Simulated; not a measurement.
## Simulated STM of tetragonal PbO, 3 layers, AA

What would an STM show on tetragonal PbO, 3 layers, AA at several biases?

Program: an electronic-structure code. Level of theory: plane-wave DFT, LDA, built-in PAW, in the first sound run; inputs show where later runs differ. Results are calculated unless marked as measured.

## Step 1: The starting structure

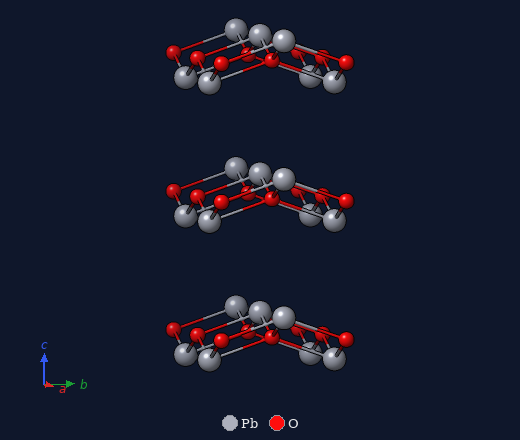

The starting structure, seen from the side, with the c axis up (lead light grey, oxygen red). 2×1×1 cells are drawn. Some periodic images of atoms are drawn too.

The cell holds 12 atoms: 6 Pb and 6 O. Its edges and angles: a = 4.050 Å, b = 4.050 Å, c = 51.443 Å, α = 90.0°, β = 90.0°, γ = 90.0°. Vacuum lies along c.

As a file:

```cif
data_structure
_symmetry_space_group_name_H-M 'P 1'
_symmetry_Int_Tables_number 1
_cell_length_a 4.0500
_cell_length_b 4.0500
_cell_length_c 51.4426
_cell_angle_alpha 90.000
_cell_angle_beta 90.000
_cell_angle_gamma 90.000
_cell_volume 843.79
loop_
_atom_site_label
_atom_site_type_symbol
_atom_site_fract_x
_atom_site_fract_y
_atom_site_fract_z
_atom_site_occupancy
Pb1 Pb 0.50000 0.00000 0.40045 1
O2 O 0.00000 0.00000 0.41419 1
O3 O 0.50000 0.50000 0.41419 1
Pb4 Pb 0.00000 0.50000 0.42794 1
Pb5 Pb 0.50000 0.00000 0.48625 1
O6 O 0.00000 0.00000 0.50000 1
O7 O 0.50000 0.50000 0.50000 1
Pb8 Pb 0.00000 0.50000 0.51375 1
Pb9 Pb 0.50000 0.00000 0.57206 1
O10 O 0.00000 0.00000 0.58581 1
O11 O 0.50000 0.50000 0.58581 1
Pb12 Pb 0.00000 0.50000 0.59955 1
```

## Step 2: Relaxing the slab

The starting cell is a guess, so the in-plane lattice and the atoms are relaxed first, with the slab cut off from its images along the normal.

input.yaml

```yaml
crystal:
  lattice:
    - [4.05, 0.0, 0.0]
    - [0.0, 4.05, 0.0]
    - [0.0, 0.0, 51.4426406866]
  atoms:
    - { symbol: Pb, position: [0.5, 0.0, 0.400446006] }
    - { symbol: O, position: [0.0, 0.0, 0.4141915441] }
    - { symbol: O, position: [0.5, 0.5, 0.4141915441] }
    - { symbol: Pb, position: [0.0, 0.5, 0.4279370823] }
    - { symbol: Pb, position: [0.5, 0.0, 0.4862544618] }
    - { symbol: O, position: [0.0, 0.0, 0.5] }
    - { symbol: O, position: [0.5, 0.5, 0.5] }
    - { symbol: Pb, position: [0.0, 0.5, 0.5137455382] }
    - { symbol: Pb, position: [0.5, 0.0, 0.5720629177] }
    - { symbol: O, position: [0.0, 0.0, 0.5858084559] }
    - { symbol: O, position: [0.5, 0.5, 0.5858084559] }
    - { symbol: Pb, position: [0.0, 0.5, 0.599553994] }
  periodic: [true, true, false]
kpoints:
  mp_grid: { grid: [7, 7, 1] }
hamiltonian:
  xc: lda
scf:
  occupations: { method: fermi_dirac, width: 0.05 }
  convergence: { dr2_threshold: 1.0e-09 }
relax:
  f_tol: 0.015
  max_steps: 90
  cell: {}
output:
  write_potential: true
  write_density: true
  volumetric_format: npy
```

The run is started by

```console
$ dft run input.yaml --threads 4 --pin off --max-ram 6144MiB --backend cpu --events-out ev --progress --plain --runs-dir out
```

The runs that follow: band densities for the images; varying the input; the same run with other settings. Settings of the main run: cutoff 420 eV, 16×16×1 k-mesh, Fermi-Dirac occupations, smearing width 0.05 eV, surface tetragonal PbO, 3 layers, AA, biases (-1, -1.5, -2.5, 1, 1.5, 2.5) V, heights (3.5) Å.

**Question.** What will these runs give for the empty states, sample bias +2.5 V, setpoint the mean density at 3.5 Å?

The bright spots lie over Pb in the filled states and over O or, by bias and height, over Pb in the empty states, with corrugations from 0.14 to 1.3 Å. Between 3 and 5 Å the density falls as exp(−2κz) with κ from 0.68 to 1.35 Å⁻¹, so the current drops by a factor of 3.9 to 15 per ångström. Biases count from the Fermi level of the run, which lies in the gap, so windows that don't reach a band edge give no image.

| Quantity | Value |
| --- | --- |
| filled states, sample bias -1 V, setpoint the mean density at 3.5 Å | corrugation 0.42 Å, highest over Pb |
| filled states, sample bias -1.5 V, setpoint the mean density at 3.5 Å | corrugation 0.49 Å, highest over Pb |
| filled states, sample bias -2.5 V, setpoint the mean density at 3.5 Å | corrugation 0.77 Å, highest over Pb |
| empty states, sample bias +1 V, setpoint the mean density at 3.5 Å | corrugation 1.3 Å, highest over O |
| empty states, sample bias +1.5 V, setpoint the mean density at 3.5 Å | corrugation 0.18 Å, highest over Pb |
| empty states, sample bias +2.5 V, setpoint the mean density at 3.5 Å | corrugation 0.14 Å, highest over Pb |

The Tersoff-Hamann model takes an s-wave tip and leaves out forces between tip and sample. Spin-orbit coupling is left out, which matters for the bands of elements this heavy.

Wall times in the study that this comes from, which may hold more runs than are used here (LDA, PbO, 12 atoms), all on 4 threads of Arm Neoverse V2, shared host:

| run | k-mesh | cutoff | wall time |
| --- | --- | --- | --- |
| cell relaxation | 7×7×1 | 420 eV | 2.1 min |
| SCF and DOS | 16×16×1 | 420 eV | 61 s |
| SCF (altered settings) | 4×4×1 | 420 eV | 6 s |
| SCF (altered settings) | 11×11×1 | 1142.9 eV | 2 min |

[Logs are printed without paths, hosts, clocks, repeated set-up lines and the standing remarks that a program may print on its own settings, such as how far it seeks lower states.]

[Hosts, paths, dates, database ids (printed as entryN), source tags and the programs' standing remarks are cut or masked in the printed files.]
